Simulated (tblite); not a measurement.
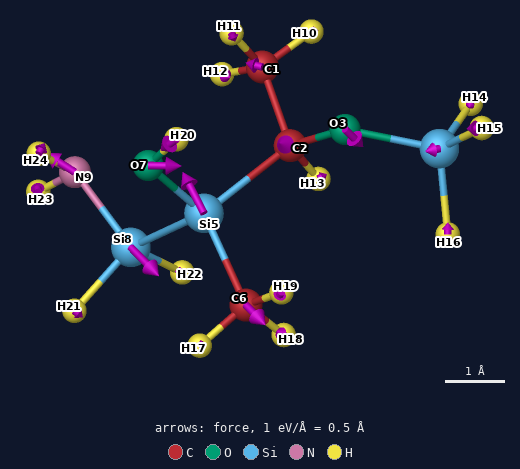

Starting geometry of C3H15NO2Si3 with the computed forces as purple arrows. A ball-and-stick model, seen at a tilt.

Theory: tblite 0.8.0, GFN2-xTB geometry optimisation, gas phase. 

Is this structure relaxed? If not, where do the atoms go?

It isn't relaxed: the largest force vector, on a Si atom, is 1.71 eV/Å. The final displacements have little in common with the starting forces (cosine between the two patterns 0.11). The largest move after the best rigid fit is that of an H atom, 1.79 Å. By element the largest moves are H 1.79 Å, C 0.84 Å, Si 0.80 Å, N 0.55 Å, O 0.42 Å. Among the contacts that change: C–Si 1.859 → 1.908 Å, Si–Si 2.342 → 2.299 Å, O–Si 1.655 → 1.614 Å, C–Si 1.970 → 1.932 Å. Among the angles between lasting bonds that change: C–O–Si 119.9° → 131.0°, Si–N–H 109.8° → 119.8°, O–Si–H 109.0° → 99.1°. Among other motions, groups turn about C–O by about 45°, C–Si by about 20°. Over 274 geometry steps the energy falls by 0.507 eV.

The GFN2-xTB geometry optimisation behind this (24 atoms in its input) took 5.9 s of wall time on one thread of Arm Neoverse N1, with a peak memory of 0.19 GiB. The host was shared, so the time is rough.
